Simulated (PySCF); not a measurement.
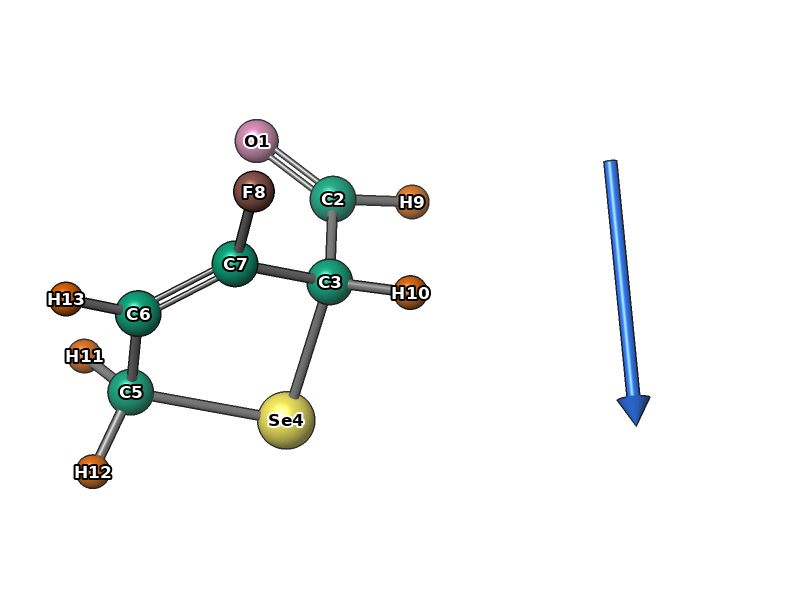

The arrow beside the molecule shows the direction of the dipole moment, from the negative to the positive end (its length means nothing). The geometry was computed by an optimisation with GFN2-xTB. No frequency run is at hand to confirm it as a minimum. Level of theory: B3LYP/def2-SVPD, gas phase (PySCF 2.14.0).

**Estimate the dipole moment.**

2.37 D; it points from the side of O1 to the side of H12 (the outermost atoms at the two ends).

The geometry is semi-empirical. Around Se such bond lengths and angles can be off by a tenth of an ångström or more and by several degrees, and values that hang on the shape move with them.

Cost: the TDDFT B3LYP/def2-SVPD run behind this (13 atoms in its input) needed 2.3 min of wall time on one thread of Intel Xeon at 2.5 GHz, with a peak memory of 0.86 GiB. The host was shared, so the time is rough.
